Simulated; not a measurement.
## Run report: GeSiH$_{6}$SO, geometry relaxation

- system: GeSiH$_{6}$SO, SMILES O[SiH](S)[GeH3]
- method: RKS B3LYP-D4/def2-SVP

Figures and captions count atoms from 1; the log counts them from 0 in places.

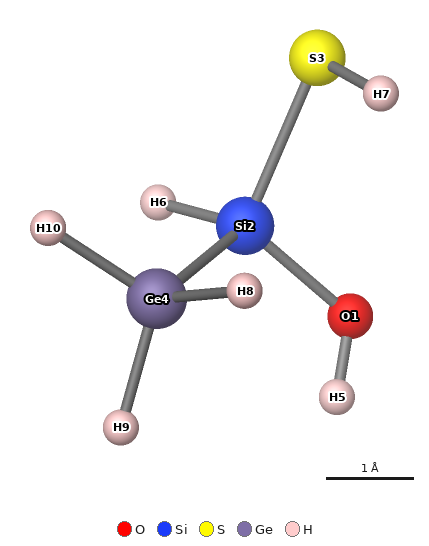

The starting structure (ball-and-stick view, seen at a tilt; atoms are numbered from 1 in the order of the input). Sticks mark near contacts. Bond lengths as drawn: Ge–H 1.55 to 1.56 Å, Ge–Si 2.40 Å, H–O 0.97 Å, H–S 1.36 Å, H–Si 1.50 Å, O–Si 1.69 Å and S–Si 2.15 Å.

Results in brief

```json
{"quantity": "outcome", "value": "converged"}
{"quantity": "total energy", "value": "−77365.8771 eV"}
{"quantity": "mean-field energy", "value": "−77365.4741 eV"}
{"quantity": "largest force (length of the vector) at the end", "value": "0.001 eV/Å"}
{"quantity": "hardware", "value": "1 thread of Arm Neoverse V2, 24 GiB of memory available, shared host"}
{"quantity": "wall time", "value": "67 s"}
{"quantity": "peak memory", "value": "0.28 GiB"}
```

Input file
```yaml
crystal:
  periodic: [false, false, false]
  atoms:
    - { symbol: O, position_ang: [-1.223057, 1.311072, -1.054194] }
    - { symbol: Si, position_ang: [0.116632, 0.977947, -0.085355] }
    - { symbol: S, position_ang: [1.904606, 1.055894, -1.28041] }
    - { symbol: Ge, position_ang: [-0.109528, -1.191423, 0.904951] }
    - { symbol: H, position_ang: [-2.052136, 0.896673, -0.754161] }
    - { symbol: H, position_ang: [0.35553, 2.047388, 0.94615] }
    - { symbol: H, position_ang: [1.577783, -0.042799, -2.019012] }
    - { symbol: H, position_ang: [0.015231, -2.270432, -0.206428] }
    - { symbol: H, position_ang: [-1.494969, -1.385575, 1.587329] }
    - { symbol: H, position_ang: [0.993108, -1.449944, 1.963929] }
basis:
  gaussian: { orbitals: def2-SVP }
hamiltonian:
  xc: { name: B3LYP }
  dispersion: d4
output:
  forces: true
relax:
  f_tol: 0.003
  max_steps: 120
```

Run as:
```bash
dft run input.yaml --threads 1 --pin off --max-ram 2560MiB --backend cpu --events-out ev --progress --plain --runs-dir out
```

Output
```
The last accepted step is kept in [file] (removed where the run ends without a failure and the disk answers)
Engine: dft, aarch64-unknown-linux-gnu
Functional definition: B3LYP
  parameter a0 = 0.2
  parameter ax = 0.72
  parameter ac = 0.81
  exchange = (1 - a0 - ax)*slater_x + ax*b88_x + a0*exact_x
  correlation = (1 - ac)*vwn_rpa_c + ac*lyp_c
1157 factors; integrals over basis functions are off by at most 3.5e-4 eV
mean field evaluation 1: about -77360.9389 eV, gradient 5.1e1 eV
mean field evaluation 2: about -77348.2949 eV, gradient 9.5e1 eV
mean field evaluation 4: about -77365.4417 eV, gradient 3.1e0 eV
mean field evaluation 8: about -77365.4623 eV, gradient 3.8e-2 eV
mean field -77365.46232279 eV, -2843.1283001686 hartree, gradient 3.5e-5 eV, S^2 0.000000; 0 other end points of the search recorded, 0 dependent functions left out
the calculation of the forces begins
reference -77365.46259311 eV, -2843.1283101028 hartree; 38, 38 occupied and 74, 74 virtual orbitals, 1157 factors
relax step   1: F+E_penalty+E_count = -77365.86513973 eV  Δ(F+E_penalty+E_count) = +0.000e0 eV  max|allowed force component| = 3.976e-1 eV/Å  Δτ_max = 0.0000 Å  (24 SCF iters, accepted)
these checks for a lower state are left out or cut short: starts, cluster_reference, orbital_swaps, neighbouring_geometries, increment
1157 factors; integrals over basis functions are off by at most 3.5e-4 eV
mean field evaluation 16: about -77365.4641 eV, gradient 1.4e0 eV
mean field -77365.46910957 eV, -2843.1285495781 hartree, gradient 2.7e-5 eV, S^2 0.000000; 0 other end points of the search recorded, 0 dependent functions left out
the calculation of the forces begins
reference -77365.46937985 eV, -2843.1285595109 hartree; 38, 38 occupied and 74, 74 virtual orbitals, 1157 factors
relax step   2: F+E_penalty+E_count = -77365.87236409 eV  Δ(F+E_penalty+E_count) = -7.224e-3 eV  max|allowed force component| = 1.979e-1 eV/Å  Δτ_max = 0.0353 Å  (23 SCF iters, accepted)
these checks for a lower state are left out or cut short: starts, cluster_reference, orbital_swaps, neighbouring_geometries, increment
1157 factors; integrals over basis functions are off by at most 3.4e-4 eV
mean field -77365.47183544 eV, -2843.1286497523 hartree, gradient 2.4e-5 eV, S^2 0.000000; 0 other end points of the search recorded, 0 dependent functions left out
the calculation of the forces begins
reference -77365.47210549 eV, -2843.1286596762 hartree; 38, 38 occupied and 74, 74 virtual orbitals, 1157 factors
relax step   3: F+E_penalty+E_count = -77365.87514930 eV  Δ(F+E_penalty+E_count) = -2.785e-3 eV  max|allowed force component| = 1.130e-1 eV/Å  Δτ_max = 0.0226 Å  (23 SCF iters, accepted)
these checks for a lower state are left out or cut short: starts, cluster_reference, orbital_swaps, neighbouring_geometries, increment
1157 factors; integrals over basis functions are off by at most 3.4e-4 eV
mean field -77365.47234347 eV, -2843.1286684219 hartree, gradient 9.8e-6 eV, S^2 0.000000; 0 other end points of the search recorded, 0 dependent functions left out
the calculation of the forces begins
reference -77365.47261355 eV, -2843.1286783470 hartree; 38, 38 occupied and 74, 74 virtual orbitals, 1157 factors
relax step   4: F+E_penalty+E_count = -77365.87566600 eV  Δ(F+E_penalty+E_count) = -5.167e-4 eV  max|allowed force component| = 7.095e-2 eV/Å  Δτ_max = 0.0047 Å  (22 SCF iters, accepted)
these checks for a lower state are left out or cut short: starts, cluster_reference, orbital_swaps, neighbouring_geometries, increment
1157 factors; integrals over basis functions are off by at most 3.4e-4 eV
mean field evaluation 32: about -77365.4719 eV, gradient 8.2e-1 eV
mean field -77365.47309903 eV, -2843.1286961883 hartree, gradient 2.3e-5 eV, S^2 0.000000; 0 other end points of the search recorded, 0 dependent functions left out
the calculation of the forces begins
reference -77365.47336935 eV, -2843.1287061224 hartree; 38, 38 occupied and 74, 74 virtual orbitals, 1157 factors
relax step   5: F+E_penalty+E_count = -77365.87628990 eV  Δ(F+E_penalty+E_count) = -6.239e-4 eV  max|allowed force component| = 6.021e-2 eV/Å  Δτ_max = 0.0147 Å  (23 SCF iters, accepted)
these checks for a lower state are left out or cut short: starts, cluster_reference, orbital_swaps, neighbouring_geometries, increment
1157 factors; integrals over basis functions are off by at most 3.3e-4 eV
mean field -77365.47370294 eV, -2843.1287183815 hartree, gradient 2.6e-5 eV, S^2 0.000000; 0 other end points of the search recorded, 0 dependent functions left out
the calculation of the forces begins
reference -77365.47397356 eV, -2843.1287283264 hartree; 38, 38 occupied and 74, 74 virtual orbitals, 1157 factors
relax step   6: F+E_penalty+E_count = -77365.87663022 eV  Δ(F+E_penalty+E_count) = -3.403e-4 eV  max|allowed force component| = 4.056e-2 eV/Å  Δτ_max = 0.0312 Å  (23 SCF iters, accepted)
these checks for a lower state are left out or cut short: starts, cluster_reference, orbital_swaps, neighbouring_geometries, increment
1157 factors; integrals over basis functions are off by at most 3.3e-4 eV
mean field -77365.47371570 eV, -2843.1287188505 hartree, gradient 2.0e-5 eV, S^2 0.000000; 0 other end points of the search recorded, 0 dependent functions left out
the calculation of the forces begins
reference -77365.47398632 eV, -2843.1287287955 hartree; 38, 38 occupied and 74, 74 virtual orbitals, 1157 factors
relax step   7: F+E_penalty+E_count = -77365.87676930 eV  Δ(F+E_penalty+E_count) = -1.391e-4 eV  max|allowed force component| = 9.906e-3 eV/Å  Δτ_max = 0.0113 Å  (23 SCF iters, accepted)
these checks for a lower state are left out or cut short: starts, cluster_reference, orbital_swaps, neighbouring_geometries, increment
1157 factors; integrals over basis functions are off by at most 3.3e-4 eV
mean field -77365.47380427 eV, -2843.1287221052 hartree, gradient 2.1e-5 eV, S^2 0.000000; 0 other end points of the search recorded, 0 dependent functions left out
the calculation of the forces begins
reference -77365.47407492 eV, -2843.1287320517 hartree; 38, 38 occupied and 74, 74 virtual orbitals, 1157 factors
relax step   8: F+E_penalty+E_count = -77365.87679605 eV  Δ(F+E_penalty+E_count) = -2.675e-5 eV  max|allowed force component| = 5.647e-3 eV/Å  Δτ_max = 0.0100 Å  (23 SCF iters, accepted)
these checks for a lower state are left out or cut short: starts, cluster_reference, orbital_swaps, neighbouring_geometries, increment
1157 factors; integrals over basis functions are off by at most 3.3e-4 eV
mean field -77365.47383467 eV, -2843.1287232227 hartree, gradient 8.1e-5 eV, S^2 0.000000; 0 other end points of the search recorded, 0 dependent functions left out
the calculation of the forces begins
reference -77365.47410535 eV, -2843.1287331697 hartree; 38, 38 occupied and 74, 74 virtual orbitals, 1157 factors
relax step   9: F+E_penalty+E_count = -77365.87680392 eV  Δ(F+E_penalty+E_count) = -7.863e-6 eV  max|allowed force component| = 5.803e-4 eV/Å  Δτ_max = 0.0028 Å  (19 SCF iters, accepted)
these checks for a lower state are left out or cut short: starts, cluster_reference, orbital_swaps, neighbouring_geometries, increment
1157 factors; integrals over basis functions are off by at most 3.3e-4 eV
mean field -77365.47385511 eV, -2843.1287239736 hartree, gradient 7.6e-5 eV, S^2 0.000000; 0 other end points of the search recorded, 0 dependent functions left out
the calculation of the forces begins
reference -77365.47412579 eV, -2843.1287339209 hartree; 38, 38 occupied and 74, 74 virtual orbitals, 1157 factors
relax step  10: F+E_penalty+E_count = -77365.87680512 eV  Δ(F+E_penalty+E_count) = -1.207e-6 eV  max|allowed force component| = 1.251e-3 eV/Å  Δτ_max = 0.0030 Å  (18 SCF iters, accepted)
1157 factors; integrals over basis functions are off by at most 3.3e-4 eV
mean field evaluation 64: about -77365.3189 eV, gradient 7.9e0 eV
```

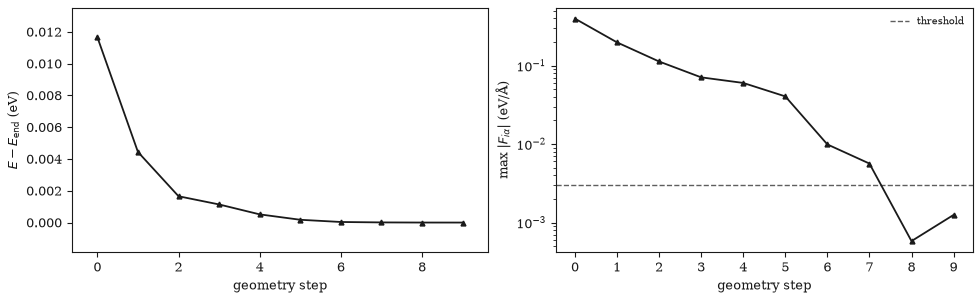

Progress of the relaxation, step by step (the first geometry is step 0 here and step 1 in the log).

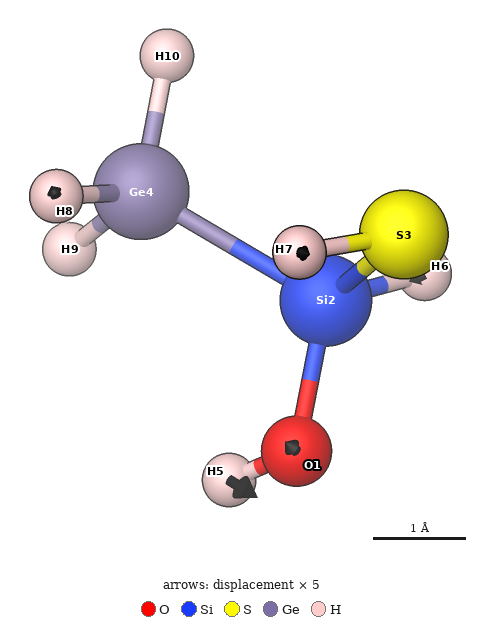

The starting structure with the displacements as black arrows, magnified 5 times (ball-and-stick view, seen at a tilt). The two geometries are laid on each other by the best rigid fit. The energy falls by 0.012 eV in 9 geometry steps. The largest force component goes from 0.4 to 0.0013 eV/Å. The largest move after the best rigid fit is that of H5, 0.081 Å. Largest moves by element: H 0.081 Å, O 0.039 Å, Si 0.015 Å, Ge 0.013 Å, S 0.004 Å. Distances before and after: O1–Si2 1.687 → 1.672 Å, Si2–H6 1.505 → 1.491 Å, S3–H7 1.364 → 1.354 Å, O1–H5 0.974 → 0.965 Å. Among the angles that change: Si2–O1–H5 114.5° → 117.1°. (Atoms are counted from 1 in the order of the input.)

```
mean field -77365.47385511 eV, -2843.1287239736 hartree, gradient 7.6e-5 eV, S^2 0.000000; 1 other end points of the search recorded, 0 dependent functions left out
the calculation of the forces begins
reference -77365.47412579 eV, -2843.1287339209 hartree; 38, 38 occupied and 74, 74 virtual orbitals, 1157 factors
Total energy: -77365.87707580 eV, -2843.1435420608 hartree
Atom 0 at    -1.208035     1.275950    -1.062913 Å, force     0.000090    -0.000143     0.000678 eV/Å
Atom 1 at     0.115712     0.963438    -0.089657 Å, force     0.000849    -0.000035    -0.000765 eV/Å
Atom 2 at     1.900693     1.057428    -1.281524 Å, force    -0.001251    -0.000354     0.000043 eV/Å
Atom 3 at    -0.104369    -1.202752     0.909280 Å, force    -0.000364    -0.000996     0.000561 eV/Å
Atom 4 at    -2.068552     0.975373    -0.745231 Å, force     0.000593     0.000214    -0.000271 eV/Å
Atom 5 at     0.326891     2.023942     0.937171 Å, force    -0.000366     0.000767     0.000575 eV/Å
Atom 6 at     1.592122    -0.024170    -2.035500 Å, force     0.000441    -0.000121    -0.000417 eV/Å
Atom 7 at     0.021651    -2.286769    -0.184639 Å, force    -0.000052     0.000338    -0.000208 eV/Å
Atom 8 at    -1.483469    -1.384925     1.588469 Å, force    -0.000200    -0.000141    -0.000252 eV/Å
Atom 9 at     0.990557    -1.448714     1.967343 Å, force     0.000260     0.000469     0.000055 eV/Å
Dipole moment:    -0.322529    -0.205337     0.123248 e Å
```

Trajectory as extended XYZ (Å, eV, eV/Å), 10 frames, from step=1 to step=10
```
10
Properties=species:S:1:pos:R:3:forces:R:3 step=1 energy=-77365.86514
O    -1.2231    1.3111   -1.0542   -0.0799  -0.2995   0.3976
Si    0.1166    0.9779   -0.0854   -0.1045   0.2923  -0.0551
S     1.9046    1.0559   -1.2804   -0.1260  -0.2255  -0.1030
Ge   -0.1095   -1.1914    0.9050   -0.0242  -0.1480   0.0515
H    -2.0521    0.8967   -0.7542    0.3165   0.2089  -0.1714
H     0.3555    2.0474    0.9462   -0.0793  -0.1755  -0.1612
H     1.5778   -0.0428   -2.0190    0.0825   0.1958   0.1013
H     0.0152   -2.2704   -0.2064   -0.0088   0.0945   0.1000
H    -1.4950   -1.3856    1.5873    0.1213   0.0253  -0.0612
H     0.9931   -1.4499    1.9639   -0.0976   0.0317  -0.0984
10
Properties=species:S:1:pos:R:3:forces:R:3 step=2 energy=-77365.87236
O    -1.2201    1.2959   -1.0439    0.0662  -0.1018   0.1979
Si    0.1221    0.9795   -0.0816   -0.1690   0.0050  -0.1251
S     1.9040    1.0469   -1.2827    0.0141  -0.0184  -0.0404
Ge   -0.1147   -1.1904    0.9042    0.0212  -0.0150   0.0180
H    -2.0463    0.8962   -0.7361    0.0714   0.0787  -0.0814
H     0.3380    2.0411    0.9473    0.0235  -0.0398  -0.0674
H     1.6005   -0.0355   -2.0449   -0.0258   0.0825   0.0924
H     0.0108   -2.2658   -0.2000   -0.0031   0.0143   0.0151
H    -1.4948   -1.3772    1.5823    0.0151   0.0063  -0.0078
H     0.9836   -1.4420    1.9582   -0.0136  -0.0118  -0.0016
10
Properties=species:S:1:pos:R:3:forces:R:3 step=3 energy=-77365.87515
O    -1.2145    1.2999   -1.0493    0.0922  -0.0677   0.1130
Si    0.1186    0.9733   -0.0844   -0.0631   0.0262  -0.0878
S     1.9019    1.0503   -1.2802    0.0074  -0.0102  -0.0156
Ge   -0.1096   -1.1951    0.9080    0.0017   0.0205  -0.0140
H    -2.0458    0.9132   -0.7470   -0.0478   0.0221  -0.0415
H     0.3377    2.0335    0.9381    0.0140   0.0129   0.0185
H     1.5818   -0.0292   -2.0341    0.0035   0.0195   0.0144
H     0.0169   -2.2688   -0.1942   -0.0013  -0.0194  -0.0138
H    -1.4884   -1.3795    1.5833   -0.0216  -0.0041   0.0109
H     0.9846   -1.4489    1.9625    0.0149   0.0003   0.0160
10
Properties=species:S:1:pos:R:3:forces:R:3 step=4 energy=-77365.87567
O    -1.2132    1.2954   -1.0490    0.0506  -0.0447   0.0709
Si    0.1191    0.9728   -0.0857   -0.0197   0.0149  -0.0483
S     1.9032    1.0523   -1.2804   -0.0016  -0.0003  -0.0030
Ge   -0.1100   -1.1956    0.9073    0.0054   0.0146  -0.0072
H    -2.0471    0.9158   -0.7451   -0.0434   0.0189  -0.0373
H     0.3393    2.0335    0.9363    0.0069   0.0113   0.0208
H     1.5812   -0.0263   -2.0330    0.0058   0.0001  -0.0050
H     0.0160   -2.2714   -0.1936    0.0002  -0.0120  -0.0080
H    -1.4894   -1.3799    1.5829   -0.0134  -0.0005   0.0065
H     0.9841   -1.4478    1.9631    0.0092  -0.0023   0.0106
10
Properties=species:S:1:pos:R:3:forces:R:3 step=5 energy=-77365.87629
O    -1.2101    1.2897   -1.0510   -0.0427  -0.0206   0.0132
Si    0.1176    0.9703   -0.0867    0.0602  -0.0048   0.0089
S     1.9023    1.0543   -1.2809    0.0031   0.0250   0.0170
Ge   -0.1085   -1.1976    0.9086   -0.0009  -0.0013   0.0005
H    -2.0529    0.9290   -0.7478   -0.0131   0.0201  -0.0308
H     0.3394    2.0309    0.9364   -0.0028   0.0035   0.0125
H     1.5830   -0.0208   -2.0372   -0.0038  -0.0271  -0.0218
H     0.0168   -2.2777   -0.1898    0.0002   0.0031   0.0041
H    -1.4895   -1.3805    1.5844    0.0030   0.0007  -0.0005
H     0.9850   -1.4488    1.9669   -0.0032   0.0016  -0.0031
10
Properties=species:S:1:pos:R:3:forces:R:3 step=6 energy=-77365.87663
O    -1.2053    1.2829   -1.0592    0.0118   0.0003  -0.0097
Si    0.1182    0.9666   -0.0866   -0.0406   0.0116   0.0102
S     1.9038    1.0566   -1.2777    0.0013  -0.0006   0.0028
Ge   -0.1077   -1.2009    0.9104    0.0126   0.0001   0.0041
H    -2.0629    0.9550   -0.7619    0.0008  -0.0027   0.0086
H     0.3262    2.0290    0.9398    0.0107  -0.0148  -0.0068
H     1.5876   -0.0208   -2.0345    0.0035  -0.0009  -0.0026
H     0.0080   -2.2824   -0.1871    0.0003  -0.0007  -0.0030
H    -1.4806   -1.3855    1.6014   -0.0011   0.0091  -0.0050
H     0.9959   -1.4518    1.9582    0.0007  -0.0014   0.0015
10
Properties=species:S:1:pos:R:3:forces:R:3 step=7 energy=-77365.87677
O    -1.2076    1.2797   -1.0607   -0.0007   0.0024  -0.0025
Si    0.1156    0.9653   -0.0878    0.0099  -0.0090   0.0042
S     1.9018    1.0555   -1.2784    0.0004   0.0016  -0.0045
Ge   -0.1047   -1.2013    0.9106   -0.0059   0.0003  -0.0053
H    -2.0658    0.9623   -0.7538   -0.0029  -0.0004   0.0024
H     0.3294    2.0249    0.9390   -0.0026   0.0053   0.0013
H     1.5880   -0.0216   -2.0367    0.0016   0.0007   0.0011
H     0.0168   -2.2828   -0.1865    0.0002  -0.0005   0.0027
H    -1.4830   -1.3824    1.5920    0.0012  -0.0021   0.0013
H     0.9927   -1.4508    1.9651   -0.0012   0.0017  -0.0006
10
Properties=species:S:1:pos:R:3:forces:R:3 step=8 energy=-77365.87680
O    -1.2075    1.2771   -1.0624   -0.0042  -0.0002  -0.0033
Si    0.1158    0.9640   -0.0889    0.0002   0.0037   0.0056
S     1.9018    1.0564   -1.2793   -0.0009   0.0010  -0.0010
Ge   -0.1052   -1.2024    0.9095    0.0009   0.0013   0.0008
H    -2.0673    0.9707   -0.7485    0.0020   0.0008  -0.0005
H     0.3266    2.0256    0.9372    0.0006  -0.0046  -0.0009
H     1.5913   -0.0234   -2.0351    0.0010  -0.0013  -0.0010
H     0.0180   -2.2852   -0.1859    0.0004  -0.0004   0.0000
H    -1.4828   -1.3851    1.5916    0.0007   0.0008  -0.0005
H     0.9926   -1.4490    1.9645   -0.0006  -0.0012   0.0007
10
Properties=species:S:1:pos:R:3:forces:R:3 step=9 energy=-77365.87680
O    -1.2077    1.2766   -1.0627    0.0001   0.0002  -0.0002
Si    0.1157    0.9637   -0.0892    0.0003   0.0004  -0.0005
S     1.9010    1.0570   -1.2807    0.0000   0.0006   0.0001
Ge   -0.1047   -1.2025    0.9096   -0.0003  -0.0003  -0.0002
H    -2.0679    0.9731   -0.7470   -0.0005   0.0000   0.0003
H     0.3269    2.0245    0.9374    0.0001  -0.0001   0.0002
H     1.5918   -0.0237   -2.0356   -0.0001  -0.0004   0.0000
H     0.0200   -2.2858   -0.1852    0.0002  -0.0003   0.0002
H    -1.4832   -1.3850    1.5900    0.0004   0.0003  -0.0002
H     0.9915   -1.4489    1.9662   -0.0001  -0.0002   0.0004
10
Properties=species:S:1:pos:R:3:forces:R:3 step=10 energy=-77365.87681
O    -1.2080    1.2759   -1.0629    0.0001  -0.0001   0.0007
Si    0.1157    0.9634   -0.0897    0.0008   0.0000  -0.0008
S     1.9007    1.0574   -1.2815   -0.0013  -0.0004   0.0000
Ge   -0.1044   -1.2028    0.9093   -0.0004  -0.0010   0.0006
H    -2.0686    0.9754   -0.7452    0.0006   0.0002  -0.0003
H     0.3269    2.0239    0.9372   -0.0004   0.0008   0.0006
H     1.5921   -0.0242   -2.0355    0.0004  -0.0001  -0.0004
H     0.0217   -2.2868   -0.1846   -0.0001   0.0003  -0.0002
H    -1.4835   -1.3849    1.5885   -0.0002  -0.0001  -0.0003
H     0.9906   -1.4487    1.9673    0.0003   0.0005   0.0001
```
